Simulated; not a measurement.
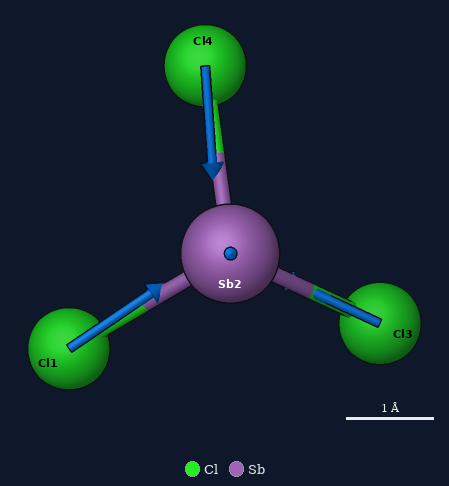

A relaxation of SbCl3. The starting structure is drawn; blue arrows show the displacements, magnified 20 times. The two geometries are superimposed by the best rigid fit.

A ball-and-stick model, seen face on.

The start comes from PBE-D4/def2-SVP.

Level of theory: RKS PBE0-D4/def2-TZVP. (force threshold 0.005 eV/Å; at most 150 steps)

### Which element moves most?

Chlorine: up to 0.070 Å, against 0.007 Å for antimony.

### What happened in the run?

The largest moves after the best rigid fit, 0.070 Å, are those of Cl1, Cl3 and Cl4. By element the largest moves are Cl 0.070 Å, Sb 0.007 Å. Some distances before and after: Cl1–Sb2 2.390 → 2.334 Å. After 3 geometry steps the energy has fallen by 0.072 eV. The largest force component goes from 0.86 to 0.00071 eV/Å. The run took of the order of 40 core-seconds on a shared host.
